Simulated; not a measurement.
Ligand exchange: GaHBr2 + CHCl2F → GaH2Br + CBrCl2F

Species: GaHBr2 `[Br][GaH][Br]`, singlet; CHCl2F (dichlorofluoromethane) `FC(Cl)Cl`, singlet; GaH2Br `[GaH2][Br]`, singlet; CBrCl2F (bromodichlorofluoromethane) `FC(Cl)(Cl)Br`, singlet. The partners trade Br for H: Ga–Br and C–H bonds give way to Ga–H and C–Br.

Shapes, held fixed at every level: PBE0-D4/def2-TZVP. Programs: an electronic-structure code. The zero-point and thermal change to 298 K, harmonic and unscaled (PBE0-D4/def2-TZVP), is -14.0 kJ/mol.

```json
{"level": "HF/def2-SVP", "kind": "Hartree–Fock", "ΔH(298 K) (kJ/mol)": "+241.6", "less CCSD(T)/def2-TZVPP": "+36.8", "core time (sum over the molecules)": "–"}
{"level": "SPW92/def2-TZVPP", "kind": "LDA", "ΔH(298 K) (kJ/mol)": "+182.3", "less CCSD(T)/def2-TZVPP": "-22.5", "core time (sum over the molecules)": "7.5 s"}
{"level": "PBE-D4/def2-TZVPP", "kind": "GGA", "ΔH(298 K) (kJ/mol)": "+189.8", "less CCSD(T)/def2-TZVPP": "-15.0", "core time (sum over the molecules)": "13 s"}
{"level": "r2SCAN-D4/def2-TZVPP", "kind": "meta-GGA", "ΔH(298 K) (kJ/mol)": "+200.6", "less CCSD(T)/def2-TZVPP": "-4.2", "core time (sum over the molecules)": "28 s"}
{"level": "BHLYP-D4/def2-TZVPP", "kind": "global hybrid", "ΔH(298 K) (kJ/mol)": "+216.7", "less CCSD(T)/def2-TZVPP": "+11.9", "core time (sum over the molecules)": "19 s"}
{"level": "PBE0-D4/def2-TZVPP", "kind": "global hybrid", "ΔH(298 K) (kJ/mol)": "+203.0", "less CCSD(T)/def2-TZVPP": "-1.8", "core time (sum over the molecules)": "17 s"}
{"level": "MP2/def2-TZVPP", "kind": "perturbation theory", "ΔH(298 K) (kJ/mol)": "+203.8", "less CCSD(T)/def2-TZVPP": "-1.0", "core time (sum over the molecules)": "–"}
{"level": "CCSD(T)/def2-TZVPP", "kind": "coupled cluster or CI", "ΔH(298 K) (kJ/mol)": "+204.8", "less CCSD(T)/def2-TZVPP": "0.0", "core time (sum over the molecules)": "3.3 min"}
```

The highest level, CCSD(T)/def2-TZVPP, gives ΔH(298 K) = +204.8 kJ/mol; the levels span +182.3 to +241.6. The column of differences is taken from that level and isn't an error. No measured value is set beside it here. Relativity is left out for Br, Ga. Outer-core shells of Br, Ga are correlated in most correlated rows, in sets that cover them unevenly. Core time is wall time times threads, on shared x86 and Arm servers, and rough.

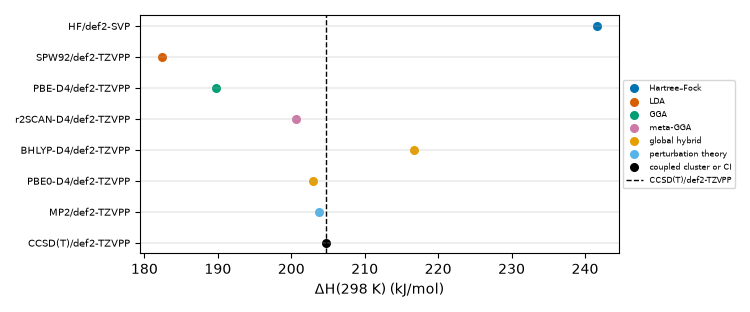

The values of the table, level by level.

Run times: 32 timed runs behind this (inputs of 4 to 5 atoms) took 0.4 to 67 s of wall time each (median 1.8 s), on 2 to 4 threads (processor not recorded). Of these: PBE-D4/def2-TZVPP single point (4 runs), 0.7 to 2.7 s each; CCSD(T)/def2-SVP single point (4 runs), 1.3 to 4.5 s each; PBE0-D4/def2-TZVPP single point (4 runs), 0.9 to 3.8 s each; r2SCAN-D4/def2-TZVPP single point (4 runs), 1.3 to 6.5 s each; CCSD(T)/def2-TZVPP single point (4 runs), 9.5 to 28 s each; PBE0-D4/def2-TZVP vibrational analysis (4 runs), 30 to 67 s each. Each time covers all that its run computed. The program was a development build.
